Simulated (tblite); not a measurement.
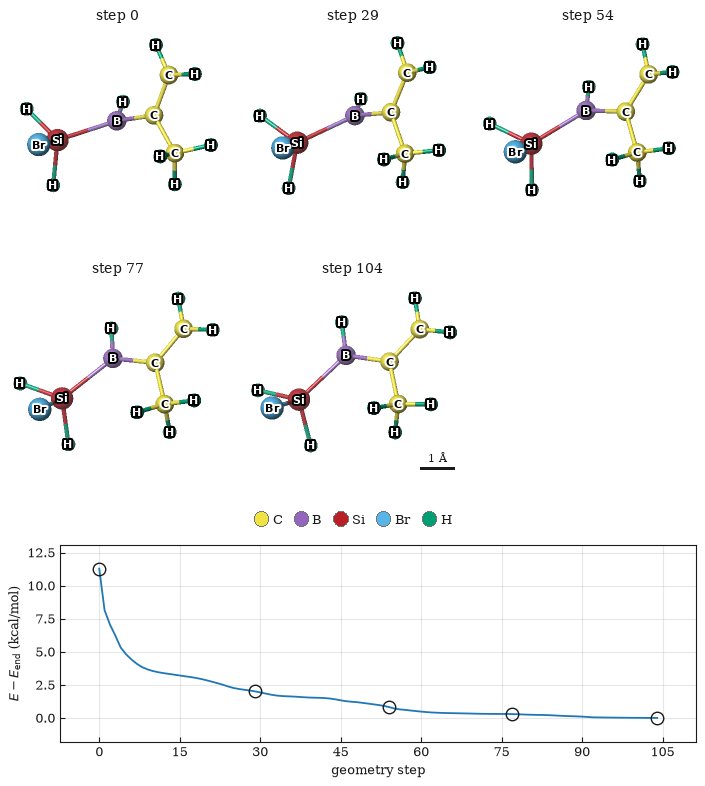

Frames of a relaxation of C$_{3}$H$_{8}$BBrSi, marked on the history of the run. The picture is a ball-and-stick view, seen at a tilt.

Computed with GFN2-xTB geometry optimisation, gas phase (tblite 0.8.0). 

### What happens along the run?

The atom that moves furthest after the best rigid fit is an H atom (1.32 Å). By element the largest moves are H 1.32 Å, B 0.65 Å, C 0.55 Å, Br 0.34 Å, Si 0.28 Å. Some distances before and after: C–H 1.142 → 1.088 Å, B–Si 1.907 → 1.953 Å, B–H 1.211 → 1.174 Å, H–Si 1.497 → 1.468 Å. Bond angles that change, for instance: B–Si–H 107.4° → 118.3°, B–Si–H 108.8° → 119.4°, Br–Si–H 108.5° → 100.4°. Among other motions, groups turn about B–C by about 55°, B–Si by about 45°, C–C by about 30°. Over 104 geometry steps the energy falls by 11.3 kcal/mol. From step 0 to 29: an H atom moves most (0.39 Å), energy −9.27 kcal/mol. From step 29 to 54: an H atom moves most (0.46 Å), energy −1.19 kcal/mol. From step 54 to 77: an H atom moves most (0.52 Å), energy −0.53 kcal/mol. From step 77 to 104: an H atom moves most (0.31 Å), energy −0.29 kcal/mol.

```csv
step,"E − E(0), kcal/mol"
0,0.00
1,-3.15
2,-4.22
3,-5.06
4,-5.96
5,-6.47
6,-6.86
7,-7.19
8,-7.44
9,-7.62
10,-7.74
15,-8.08
20,-8.44
25,-9.02
30,-9.35
35,-9.65
40,-9.75
45,-9.95
50,-10.19
55,-10.57
59,-10.76
64,-10.90
69,-10.95
74,-10.98
79,-11.02
84,-11.08
89,-11.16
94,-11.25
99,-11.27
104,-11.28
```

The GFN2-xTB geometry optimisation behind this (14 atoms in its input) took 1.2 s (wall time) on one thread of Arm Neoverse N1, with a peak memory of 0.18 GiB. The host was shared with other jobs, which can slow a run.
